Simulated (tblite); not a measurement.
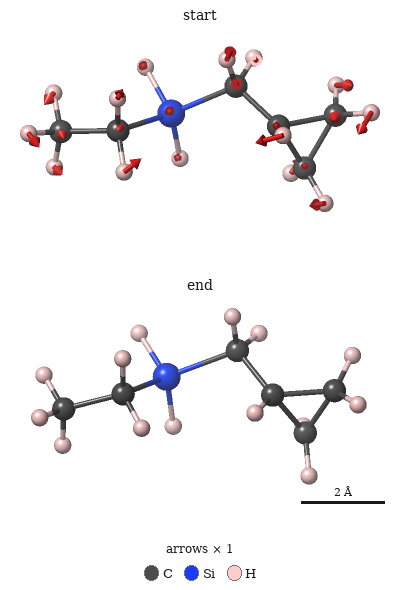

The structure of C$_{6}$H$_{14}$Si before (top) and after (bottom) a relaxation, at one scale. The red arrows give the displacements, at their true length.

A ball-and-stick model, seen face on.

These are results of GFN2-xTB geometry optimisation, gas phase in tblite 0.8.0, not measurements. 

**What changed between the two?**

Over 108 geometry steps the energy falls by 16.1 kcal/mol. The atom that moves furthest after the best rigid fit is an H atom (0.91 Å). By element the largest moves are H 0.91 Å, C 0.47 Å, Si 0.30 Å. Near-neighbour distances that change, for instance: C–Si 1.824 → 1.907 Å, C–H 1.135 → 1.080 Å, C–H 1.147 → 1.093 Å, C–C 1.538 → 1.499 Å. Bond angles that change, for instance: C–C–H 110.9° → 118.4°, C–C–C 113.1° → 120.2°, C–C–H 110.6° → 116.4°. Among other motions, torsion angles change about C–C by about 30°.

Time and hardware: the GFN2-xTB geometry optimisation behind this (21 atoms in its input) took 1.3 s (wall time) on one thread of Arm Neoverse N1, with a peak memory of 0.18 GiB. The host was shared, so the time is rough.
